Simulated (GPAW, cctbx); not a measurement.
# SnP: does the functional change the density? PBE, LDA, RPBE and r²SCAN

SnP, cubic, space group Fm3̄m (No. 225), with a = 5.581 Å. The same cell was run with PBE, LDA, RPBE and r²SCAN in GPAW, and the bars show how far three structure factors of the conventional cell lie from those by PBE. The cell and the atoms were relaxed with PBE first. Core electrons are frozen as in free atoms, for r²SCAN as in those by PBE.

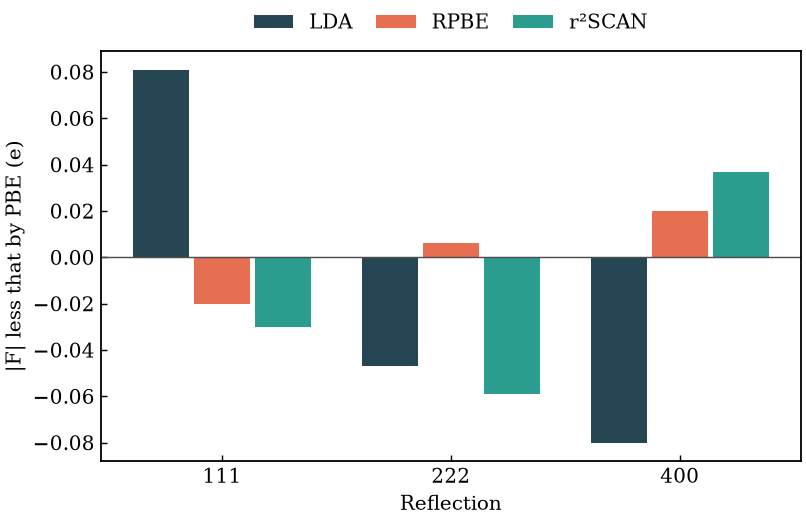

| functional | F(111) (e) | F(222) (e) | F(400) (e) |
| --- | --- | --- | --- |
| PBE | 125.387 | 170.376 | 159.749 |
| LDA | 125.468 | 170.329 | 159.669 |
| RPBE | 125.367 | 170.382 | 159.769 |
| r²SCAN | 125.357 | 170.317 | 159.786 |

The largest difference is 0.081 e, by LDA on 111. For comparison, bonding itself changes |F| of 111 by −0.629 e with PBE, so the choice of functional is a small correction to it. Whether SnP takes this structure at room conditions isn't tested here.

Unless a measurement is named, the values are calculated.

Wall times of the underlying runs (SnP), on shared hosts:

| program | run | level | atoms | k-mesh | cutoff | hardware | runs | wall time |
| --- | --- | --- | --- | --- | --- | --- | --- | --- |
| GPAW | SCF and density | PBE | 2 | 7×7×7 | 450 eV | 4 MPI ranks of AMD EPYC 7B13 (Zen 3) | 1 | 5.8 s |
| cctbx | structure factors | – | – | – | – | 1 thread of AMD EPYC 7B13 (Zen 3) | 4 | 0.28 to 0.34 s each |
| GPAW | SCF and density | LDA | 2 | 7×7×7 | 450 eV | 4 MPI ranks of AMD EPYC 7B13 (Zen 3) | 1 | 5.8 s |
| GPAW | SCF and density | RPBE | 2 | 7×7×7 | 450 eV | 4 MPI ranks of AMD EPYC 7B13 (Zen 3) | 1 | 6 s |
| GPAW | SCF and density | r2SCAN | 2 | 7×7×7 | 450 eV | 4 MPI ranks of AMD EPYC 7B13 (Zen 3) | 1 | 10 s |

Each time is that of one step. Some steps read the files of earlier runs, which need not all be listed here.
